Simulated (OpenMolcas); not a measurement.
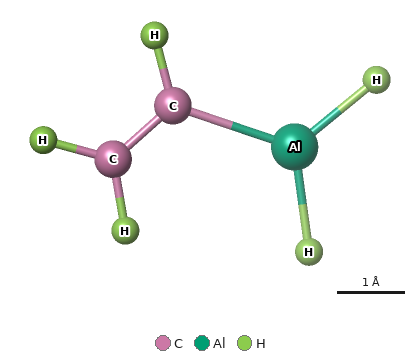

*The structure (ball-and-stick view, seen on its broad side). Sticks mark near contacts.*

Bond lengths as drawn: Al–C 1.94 Å, Al–H 1.59 Å, C–C 1.20 Å and C–H 1.09 Å.

# C2H5Al: single-point calculation (part 1 of 2)

System: C2H5Al.
Method: MC-PDFT (ftrevPBE)/ANO-XS-VDZ, DKH2 (OpenMolcas 26.06).

A bond length was changed on purpose from its optimised value.

### The input
```
* C2H5Al MC-PDFT
>>> EXPORT MOLCAS_PRINT=2
&GATEWAY
COORD
8
angstrom
C       -0.906979       0.811376      -0.307478
C        0.199000       0.651000       0.138100
Al       0.930800      -1.139300       0.262000
H       -1.513979      -0.026424      -0.645978
H       -1.372079       1.791476      -0.402378
H        0.735600       1.546100       0.452700
H        2.384000      -1.417900       0.837700
H        0.004400      -2.327000      -0.241900
BASIS = ANO-XS-VDZ
GROUP = NoSym
RICD
&SEWARD
RELATIVISTIC = R02E00
&RASSCF
FILEORB = $CurrDir/step2.RasOrb
SPIN = 1
NACTEL = 2 0 0
INACTIVE = 14
RAS2 = 3
ORBLISTING = Few
ORBAPPEAR = Compact
&MCPDFT
KSDFT = FT:revPBE
```

Machine: 1 thread of Intel Xeon @ 2.50GHz (Skylake/Cascade Lake), 176 GiB of memory available, shared host.

Command:
```bash
export MOLCAS_MEM=1860
pymolcas step13.inp > step13.log
```

### Output
```
--- Start Module: gateway ---

                                              &GATEWAY

                       available to each process: 1.9 GB of memory, 1 thread

++    Symmetry information:
      ---------------------

                    Character Table for C1

                             E
                    a        1  x, y, xy, Rz, z, xz, Ry, yz, Rx, I
--

++    Basis set information:
      ----------------------

      Basis set label: C.ANO-XS...3S2P.

      Electronic valence basis set:
      ------------------
      Associated Effective Charge   6.000000 au
      Associated Actual Charge      6.000000 au
      Nuclear Model: Finite nucleus - Gaussian distribution
        Gaussian exponent, Xi/bohr**(-2):  6.80775E+08

      Shell  nPrim  nBasis  Cartesian Spherical Contaminant
         s       8       3        X
         p       4       2        X

      Basis set label: AL.ANO-XS...4S3P.

      Electronic valence basis set:
      ------------------
      Associated Effective Charge  13.000000 au
      Associated Actual Charge     13.000000 au
      Nuclear Model: Finite nucleus - Gaussian distribution
        Gaussian exponent, Xi/bohr**(-2):  4.43360E+08

      Shell  nPrim  nBasis  Cartesian Spherical Contaminant
         s      11       4        X
         p       7       3        X

      Basis set label: H.ANO-XS...2S.

      Electronic valence basis set:
      ------------------
      Associated Effective Charge   1.000000 au
      Associated Actual Charge      1.000000 au
      Nuclear Model: Finite nucleus - Gaussian distribution
        Gaussian exponent, Xi/bohr**(-2):  2.12482E+09

      Shell  nPrim  nBasis  Cartesian Spherical Contaminant
         s       4       2        X
--

++    Molecular structure info:
      -------------------------

                    ************************************************
                    **** Cartesian Coordinates / bohr, angstrom ****
                    ************************************************

     Center  Label                x              y              z                     x              y              z
        1      C1              -1.713942       1.533278      -0.581049             -0.906979       0.811376      -0.307478
        2      C2               0.376055       1.230212       0.260971              0.199000       0.651000       0.138100
        3      AL3              1.758957      -2.152965       0.495108              0.930800      -1.139300       0.262000
        4      H4              -2.861006      -0.049934      -1.220722             -1.513979      -0.026424      -0.645978
        5      H5              -2.592854       3.385399      -0.760384             -1.372079       1.791476      -0.402378
        6      H6               1.390083       2.921706       0.855479              0.735600       1.546100       0.452700
        7      H7               4.505107      -2.679443       1.583024              2.384000      -1.417900       0.837700
        8      H8               0.008315      -4.397393      -0.457125              0.004400      -2.327000      -0.241900

                    ***************************************
                    *    InterNuclear Distances / bohr    *
                    ***************************************

               1 C1            2 C2            3 AL3           4 H4            5 H5            6 H6
    1 C1       0.000000
    2 C2       2.273530        0.000000
    3 AL3      5.177599        3.662393        0.000000
    4 H4       2.057060        3.783220        5.358252        0.000000
    5 H5       2.057911        3.808204        7.154578        3.476396        0.000000
    6 H6       3.691383        2.059816        5.100805        5.586860        4.323171        0.000000
    7 H7       7.817084        5.838004        3.000346        8.308725        9.625742        6.450237
    8 H8       6.176924        5.685141        3.001492        5.264644        8.211570        7.563161

               7 H7            8 H8
    7 H7       0.000000
    8 H8       5.228260        0.000000

                    *******************************************
                    *    InterNuclear Distances / angstrom    *
                    *******************************************

               1 C1            2 C2            3 AL3           4 H4            5 H5            6 H6
    1 C1       0.000000
    2 C2       1.203100        0.000000
    3 AL3      2.739867        1.938055        0.000000
    4 H4       1.088550        2.001994        2.835465        0.000000
    5 H5       1.089000        2.015215        3.786040        1.839630        0.000000
    6 H6       1.953396        1.090008        2.699230        2.956439        2.287723        0.000000
    7 H7       4.136623        3.089339        1.587715        4.396788        5.093723        3.413319
    8 H8       3.268687        3.008447        1.588321        2.785930        4.345376        4.002253

               7 H7            8 H8
    7 H7       0.000000
    8 H8       2.766676        0.000000

                    **************************************
                    *    Valence Bond Angles / degree    *
                    **************************************
                          Atom centers                 Phi
                      2 C2       1 C1       4 H4       121.68
                      2 C2       1 C1       5 H5       123.02
                      4 H4       1 C1       5 H5       115.30
                      1 C1       2 C2       6 H6       116.74

           ***************************************************************
           *              Valence Dihedral Angles / degree               *
           ***************************************************************
                    Atom centers                       Phi1     Phi2     Theta
           4 H4       1 C1       2 C2       6 H6        121.68   116.74   179.98
           5 H5       1 C1       2 C2       6 H6        123.02   116.74    -0.01
--

            Nuclear Potential Energy             86.71930397 au

--- Stop Module: gateway /rc=_RC_ALL_IS_WELL_ ---

--- Start Module: seward ---

                                              &SEWARD

                       available to each process: 1.9 GB of memory, 1 thread

               SEWARD will generate:
                  Multipole Moment integrals up to order  2
                  Kinetic Energy integrals
                  Nuclear Attraction integrals (finite nuclei - Gaussian type)
                  One-Electron Hamiltonian integrals
                  Velocity integrals
                  Relativistic Douglas-Kroll-Hess integrals:
                    - Parametrization         : EXP
                    - DKH order of Hamiltonian: 2
                    - DKH order of Properties : 0
                         - multipole moment operators
                         - electric potential operators
                         - contact operators
                  Orbital angular momentum around (  0.5687  -0.4597   0.1699 )
                  Velocity quadrupole around (  0.5687  -0.4597   0.1699 )
                  RI decomposed two-electron repulsion integrals stored Cholesky style
                   - acCD auxiliary basis
                   - CD Threshold:   1.00E-04

                   Integrals are discarded if absolute value <: 1.00E-14
                   Integral cutoff threshold is set to       <: 1.00E-16

            Nuclear Potential Energy             86.71930397 au

      Basis set specifications :
      Symmetry species         a
      Basis functions           41

--- Stop Module: seward /rc=_RC_ALL_IS_WELL_ ---

--- Start Module: rasscf ---

                                              &RASSCF

                       available to each process: 1.9 GB of memory, 1 thread

      Header of the ONEINT file:
      --------------------------

      OrdInt status: non-squared

      Cartesian coordinates in angstrom:
      -----------------------------------------------------
      No.  Label        X            Y            Z
      -----------------------------------------------------
       1   C1        -0.90697900   0.81137600  -0.30747800
       2   C2         0.19900000   0.65100000   0.13810000
       3   AL3        0.93080000  -1.13930000   0.26200000
       4   H4        -1.51397900  -0.02642400  -0.64597800
       5   H5        -1.37207900   1.79147600  -0.40237800
       6   H6         0.73560000   1.54610000   0.45270000
       7   H7         2.38400000  -1.41790000   0.83770000
       8   H8         0.00440000  -2.32700000  -0.24190000
      -----------------------------------------------------
      Nuclear repulsion energy =   86.71930397

++    Wave function specifications:
      -----------------------------

      Number of closed shell electrons          28
      Number of electrons in active shells       2
      Max number of holes in RAS1 space          0
      Max nr of electrons in RAS3 space          0
      Number of inactive orbitals               14
      Number of active orbitals                  3
      Number of secondary orbitals              24
      Spin quantum number                      0.0
      State symmetry                             1
--

++    Orbital specifications:
      -----------------------

      Symmetry species                           1
                                                 a
      Frozen orbitals                            0
      Inactive orbitals                         14
      Active orbitals                            3
      RAS1 orbitals                              0
      RAS2 orbitals                              3
      RAS3 orbitals                              0
      Secondary orbitals                        24
      Deleted orbitals                           0
      Number of basis functions                 41
--

++    CI expansion specifications:
      ----------------------------

      Number of CSFs                             6
      Number of spin combinations                6
      Number of determinants                     9
      Number of root(s) required                 1
      Root chosen for geometry opt.              1
      CI root used                               1

      highest root included in the CI            1
      max. size of the explicit Hamiltonian      6
--

++    Optimization specifications:
      ----------------------------

      RASSCF algorithm: LK RI/DF
      Maximum number of macro iterations       200
      Maximum number of SX iterations          100
      Threshold for RASSCF energy            1.000E-08
      Threshold for max MO rotation          1.000E-01
      Threshold for max BLB element          1.000E-04
      Level shift parameter                  5.000E-01
      Make Quasi-Newton update
--

      The MO-coefficients are taken from the file:
      step2.RasOrb
      Title: RASSCF average (pseudo-natural) orbitals

      Total molecular charge    0.00

      ************************************************************************************************************************
      *                                            Wave function control section                                             *
      ************************************************************************************************************************

                                         RASSCF iterations: Energy and convergence statistics
                                         ----------------------------------------------------
```

Run time: the OpenMolcas run behind this (8 atoms in its input) needed 5.1 s of wall time on one thread of Intel Xeon Platinum 8259CL (Skylake/Cascade Lake). The machine was shared, so the time is rough.
